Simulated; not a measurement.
# AlFH$_{3}$O$_{2}$ (doublet): what the fields show

```xyz
7

Al    0.2671   -0.3711    0.7486
F    -0.1657   -1.8534    1.3828
O     1.3946    0.0073   -0.4432
H     2.0736   -0.5548   -0.8127
H    -1.2003    0.6164    0.6764
O    -0.1222    0.4785    2.2211
H    -0.7295   -0.0760    2.7291
```

Not at a stationary point (largest force 1.5 eV/Å).

The calculation used an electronic-structure code, UKS PBE0-D4/def2-SVP.

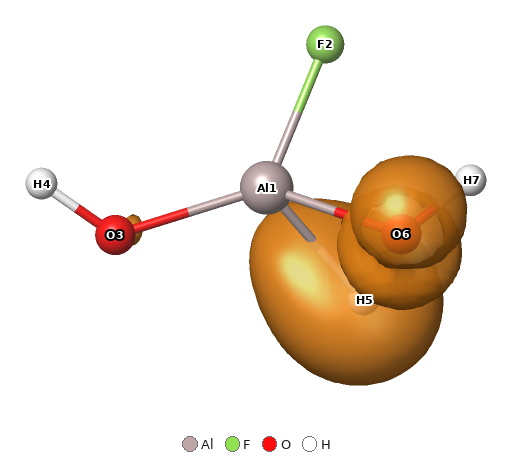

Figure 1. Isosurface of the spin density at +0.04 e/Å³ (orange), seen across its widest extent.

Describe the spin distribution.

The unpaired spin (1 electron) lies mostly on H5 (about 0.4), O6 (about 0.4) and Al1 (about 0.2), in electrons by Hirshfeld's partition.

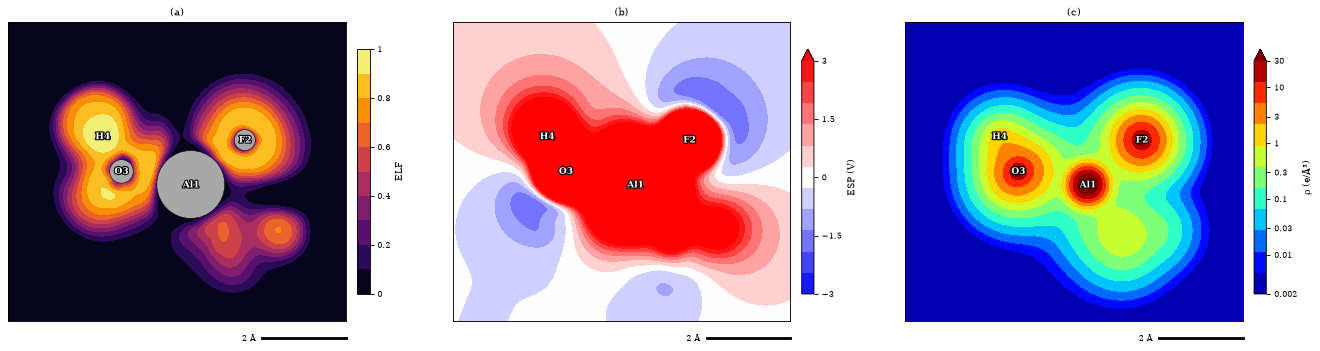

Figure 2. (a) ELF; (b) electrostatic potential; (c) total electron density on the plane of atoms F2, Al1 and O3. Grey discs cover the atomic cores in the ELF map.

Describe what can be read from this map.

The plane passes through Al, F, O and H nuclei.
Al–F (1.67 Å): the density is about 0.79 e/Å³ at the midpoint; the ELF peaks at about 0.85 in the valence shell of F, 0.6 Å from its nucleus, and is about 0.30 at the midpoint.
Al–O (1.68 Å): the density is about 0.87 e/Å³ at the midpoint; the ELF peaks at about 0.85 in the valence shell of O, 0.6 Å from its nucleus, and is about 0.40 at the midpoint.
O–H (0.96 Å): ρ is about 3.7 e/Å³ halfway; the ELF climbs to about 1 towards the hydrogen, as it does in any bond to H: a covalent bond by its length.
The ELF also peaks beside O3 and F2, away from the bonds: non-bonding electrons, paired or unpaired.
In this plane, outside the dense part of the molecule, the potential is most negative (−1.8 V) near F2.

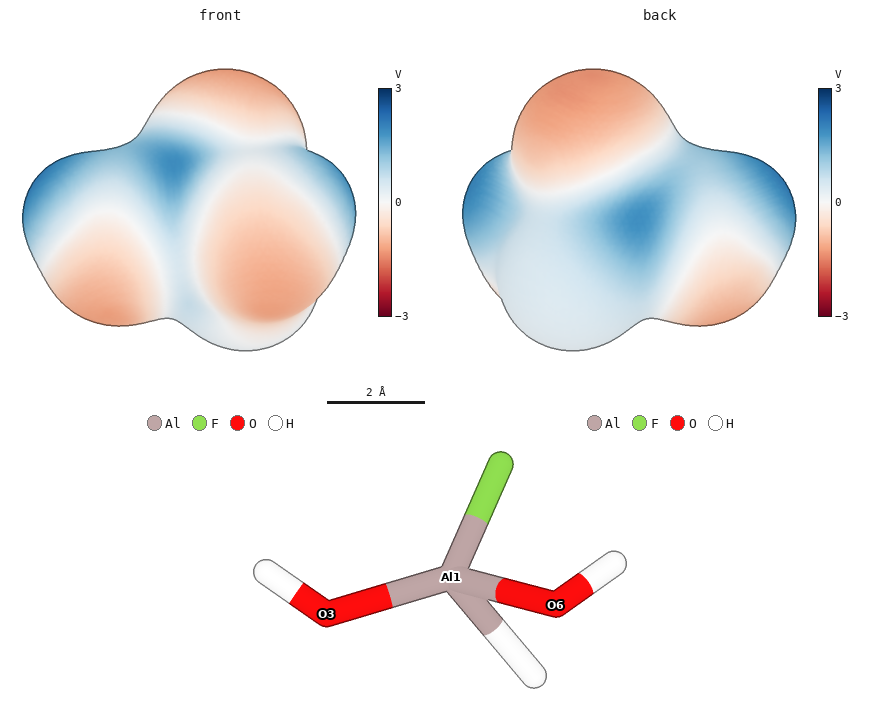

Figure 3. The molecular electrostatic potential painted on the density surface at 0.001 e/bohr³, seen from the front and from behind; the colour scale runs from red (negative) to blue (positive). The bare structure is drawn below in the same view.

Which sites attract a positive test charge, and which a negative one?

A positive charge is drawn to the negative regions and a negative charge to the positive ones. The most negative region (about −1.3 V) lies over F2, the most positive (about +2.1 V) over H4.

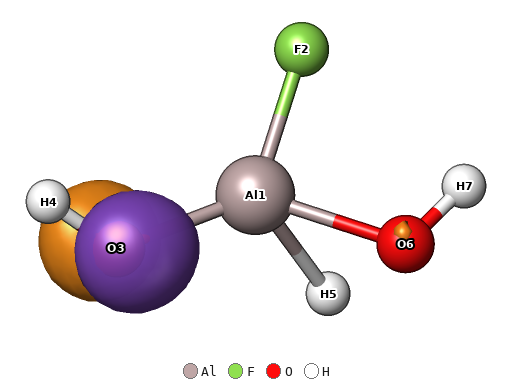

Figure 4. The HOMO−1 (α) at ±0.3 Å⁻³ᐟ² (orange and purple are the two phases), seen at a tilt.

What is the character of this orbital?

By Hirshfeld shares it lies mainly on O3 (about 80 %); largely a lone pair of O3. Its energy is −9.41 eV.

Run time: the PBE0-D4/def2-SVP relaxation behind this (7 atoms in its input) needed 70 s on 2 threads of AMD EPYC 7R32 (Zen 2), with a peak memory of 0.23 GiB. The command was `dft run input.yaml --threads 2 --pin off --max-ram 3072MiB --backend cpu --events-out ev --progress --plain --runs-dir out`. The host was shared, so the time is rough. The program was a development build.
